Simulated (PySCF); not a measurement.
Single-point calculation of C2HF3

The run: single-point calculation of C2HF3, multiplicity 3. Method and program: BLYP/def2-SVPD, UKS (PySCF 2.14.0).

The geometry is that of the parent species in another charge or spin state. The geometry comes from this level: PBE0-D4/def2-TZVP.

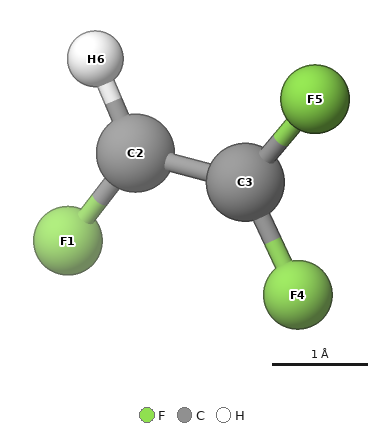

Fig. 1: The structure (ball-and-stick view, seen at a tilt; atoms are numbered from 1 in the order of the input).

**Input (job.py)**
```python
from pyscf import gto, dft

system = gto.M(
    atom='''
F     -1.674297    -1.465672     2.479132
C     -0.667640     0.343174     1.046152
C      0.647609    -0.229224    -0.995130
F      1.091884    -2.521084    -1.805255
F      1.673352     1.487214    -2.462502
H     -0.991350     2.264648     1.650487
''',
    unit='bohr',
    max_memory=1860,
    basis='def2-svpd',
    verbose=3,
    charge=0,
    spin=2,
)

ks = dft.UKS(system, xc='blyp')
ks.grids.level = 5
ks.conv_tol = 1e-10
ks.kernel()
if not ks.converged:
    ks = ks.newton().run(ks.mo_coeff, ks.mo_occ)

etot = ks.e_tot
print(f'total energy: {etot:.8f} hartree')
```

Launch command:
```bash
OMP_NUM_THREADS=1 python job.py
```

**Output**
```
WARN: HOMO -0.0199075646549126 >= LUMO -0.24833003614508

WARN: HOMO -0.0752294390563382 >= LUMO -0.197466558239197

WARN: HOMO -0.0487671960881255 >= LUMO -0.190419512809482

WARN: HOMO -0.0592151210165119 >= LUMO -0.198867935795355

WARN: HOMO -0.0582606171822584 >= LUMO -0.196842962410358

WARN: HOMO -0.0573465782557192 >= LUMO -0.194623722048289

WARN: HOMO -0.057903308258084 >= LUMO -0.195039420219859

WARN: HOMO -0.0579043692545134 >= LUMO -0.195007777635467

WARN: HOMO -0.0578970067418534 >= LUMO -0.194960732343765

WARN: HOMO -0.0579123385085736 >= LUMO -0.194970425878634

WARN: HOMO -0.0579070462282831 >= LUMO -0.194966380045872

WARN: HOMO -0.0579091665015592 >= LUMO -0.194968666596901

WARN: HOMO -0.0579086398712625 >= LUMO -0.194968452102821

converged SCF energy = -375.812843070644  <S^2> = 2.0043593  2S+1 = 3.0029048
total energy: -375.81284307 hartree
```

**Results in brief**

- outcome: converged
- total energy: −375.812843 hartree
- basis functions: 117
- ⟨S²⟩: 2.004
- dipole moment: 1.00 D
- hardware: 1 thread of Intel Xeon @ 2.50GHz (Skylake/Cascade Lake), 12 GiB of memory available, shared host
- wall time: 37 s
- peak memory: 0.66 GiB
